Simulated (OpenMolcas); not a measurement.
# Multiconfigurational calculation for Ag²⁺ complex

Ag²⁺ with 6 ligands (F; octahedron, 2.178 Å), embedded in Cs2NaYF6 by model potentials and point charges, whose field is part of the energies. Computed at this level: state-averaged SS-CASPT2, IPEA shift 0.25, imaginary shift 0.1 hartree, closed shells 4s 4p of the metal and the valence shells of the ligands correlated, active space 9 electrons in the shell 4d, basis ANO-RCC-VTZP on the metal and ANO-RCC-VDZP on the ligands, DKH2 scalar Hamiltonian, spin-orbit coupling by RASSI with atomic mean-field integrals (OpenMolcas).

## Input file
```
&GATEWAY
Basis set
Ag.ANO-RCC-VTZP.
Ag1 0.0 0.0 0.0 Angstrom
End of basis
Basis set
F.ANO-RCC-VDZP.
L1 2.178000 0.000000 0.000000 Angstrom
L2 0.000000 2.178000 0.000000 Angstrom
L3 0.000000 0.000000 2.178000 Angstrom
End of basis
Basis set
Na.EMB-AIMP.Ruiperez.7s4p.1s1p.ECP.Cs2NaYF6.
PseudoCharge
* 3 symmetry-unique lattice sites within 7.6 angstrom
End of basis
Basis set
Cs.EMB-AIMP.Ruiperez.0s.0s.ECP.Cs2NaYF6.
PseudoCharge
* 16 symmetry-unique lattice sites within 7.6 angstrom
End of basis
Basis set
F.EMB-AIMP.Ruiperez.0s.0s.ECP.Cs2NaYF6.
PseudoCharge
* 27 symmetry-unique lattice sites within 7.6 angstrom
End of basis
Basis set
Y.EMB-AIMP.Ruiperez.0s.0s.ECP.Cs2NaYF6.
PseudoCharge
* 6 symmetry-unique lattice sites within 7.6 angstrom
End of basis
Symmetry
XYZ
AngMom=0.0 0.0 0.0
AMFI
RICD
XField
1537 Angstrom 0
* Evjen-weighted lattice charges
&SEWARD
&RASSCF
FileOrb=start.orb
Symmetry=1
Spin=2
nActEl=9 0 0
Inactive=24 24
Ras2=5 0
CIRoot=5 5 1
SDav=5
CIMx=300
Iter=150 100
PrWF=0.3
OrbListing=Nothing
MaxOrb=0
LevShft=1.0
>>> COPY $Project.JobIph JOB001
&RASSI
NrOfJobIphs=1 5
1 2 3 4 5
IphNames
JOB001
EJob
SpinOrbit
DIPRint=1.0
SOCoupling=1000.0
Subsets=2
Property=9
'ANGMOM' 1 'ANGMOM' 2 'ANGMOM' 3 'MLTPL  1' 1 'MLTPL  1' 2 'MLTPL  1' 3
'AMFI' 1 'AMFI' 2 'AMFI' 3
SOProperty=3
'ANGMOM' 1 'ANGMOM' 2 'ANGMOM' 3
>>> COPY JOB001 $Project.JobIph
&CASPT2
Multistate=5 1 2 3 4 5
NoMult
Frozen=11 9
IPEA=0.25
Imaginary=0.1
MaxIter=60
WThr=0.0 0.3 0.05
PrWF=0.5
NoMix
```

The file start.orb holds starting orbitals from an earlier step. A driver script formed the levels outside the program, from RASSI's spin-orbit matrix and the CASPT2 energies (for multi-state variants, the effective Hamiltonian), averaged over the components of each term or state. The log and the time are those of the CASPT2 step.

Run as:
```bash
OMP_NUM_THREADS=1 MOLCAS_MEM=2457 MOLCAS_PROJECT=a pymolcas a.inp > a.log  # once for each step of the input, in one work folder
```

## Output (extracts)
```
--- CASPT2 ---
Orbital specifications:
      -----------------------

      Symmetry species                           1   2
                                                ag  au
      Frozen orbitals                           11   9
      Inactive orbitals                         13  15
      Active orbitals                            5   0
      Secondary orbitals                        61  62
      Deleted orbitals                           0   0
      Number of basis functions                 90  86
Type of calculation                        SS-CASPT2
      Fock operator                              state-specific
      IPEA shift                                 0.25
      Real shift                                 0.00
      Imaginary shift                            0.10
      The input orbitals will be transformed to quasi-canonical
Reference energy:       -5910.1289848295
      E2 (Non-variational):      -1.8133105698
      Shift correction:          -0.0010715259
      E2 (Variational):          -1.8143820957
      Total energy:           -5911.9433669252
      Residual norm:              0.0000008130
      Reference weight:           0.71727
      Contributions to the CASPT2 correlation energy
      Active & Virtual Only:         -0.2237960004
      One Inactive Excited:          -0.2836998504
      Two Inactive Excited:          -1.3058147190
Reference energy:       -5910.1289848295
      E2 (Non-variational):      -1.8133224592
      Shift correction:          -0.0010718639
      E2 (Variational):          -1.8143943231
      Total energy:           -5911.9433791526
      Residual norm:              0.0000008126
      Reference weight:           0.71726
      Contributions to the CASPT2 correlation energy
      Active & Virtual Only:         -0.2238079026
      One Inactive Excited:          -0.2836992714
      Two Inactive Excited:          -1.3058152852
::    CASPT2 Root  1     Total energy:  -5911.94336693
::    CASPT2 Root  2     Total energy:  -5911.94337915
::    CASPT2 Root  3     Total energy:  -5911.88454905
::    CASPT2 Root  4     Total energy:  -5911.88453330
::    CASPT2 Root  5     Total energy:  -5911.88400351
```

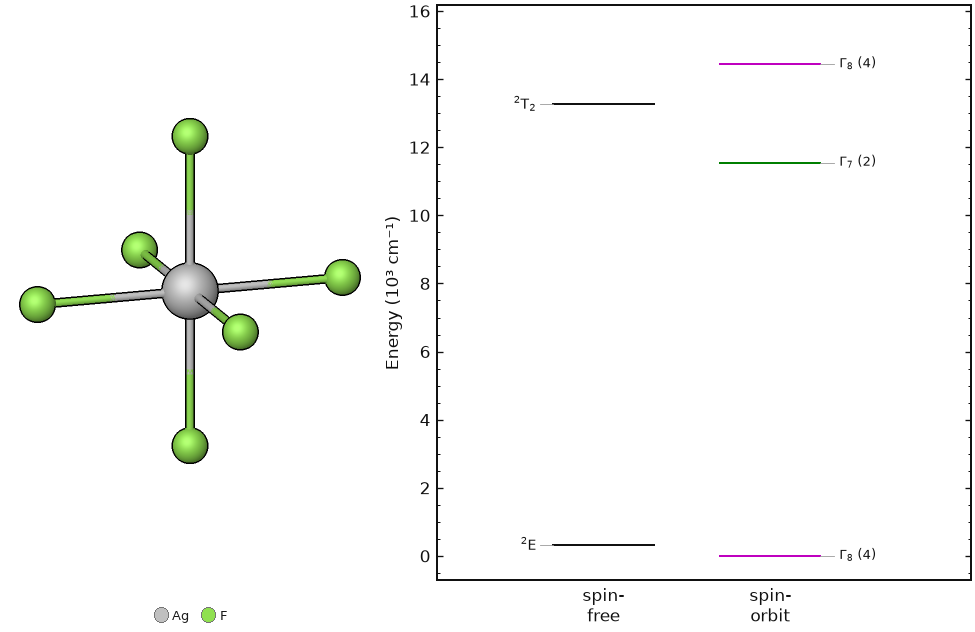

**Figure 1.** Ag²⁺ (4d⁹) as a dopant in Cs₂NaYF₆, a cluster with its 6 nearest F⁻ at 2.178 Å (octahedron) embedded in model potentials and point charges; the geometry was set, not optimised, and its levels. Labels give the representation in O, Td, D4 or D3 as the site allows (double group for half-integer spin) where it could be assigned and, in brackets, the degeneracy; spin-free states, where drawn, share the zero of the spin-orbit levels. The ground level is Γ₈, 4-fold degenerate, 100 % from states of spin multiplicity 2. The next level lies at 11,500 cm⁻¹ (Γ₇). The lowest spin-free state is ²E, from the free-ion D term; of the same spin there follows at 13,000 cm⁻¹ (²T₂) above it. A ligand-field fit to the spin-free states gives |10Dq| = 13,000 cm⁻¹.

## Key numbers

- outcome: converged
- energy of the lowest spin-free term: −5911.94337 hartree
- energy of the lowest spin-orbit level: −5911.94480 hartree
- CASPT2 correlation energy: −1.8144 hartree
- largest spread among components of a term: 119.7 cm⁻¹
- lowest reference weight: 0.717
- hardware: 1 thread of Arm Neoverse V2, 24 GiB of memory available, shared host
- wall time: 22 s
- peak memory: 0.4 GiB

## Remarks

The components of ²T2, which symmetry makes degenerate, are split by 120 cm⁻¹ in CASPT2. This is an artefact; the levels of such states rest on averages and are uncertain by about as much. Caveats: orbital doublet at a regular site, Jahn-Teller distortion not allowed for; the geometry is set by hand, with no relaxation.
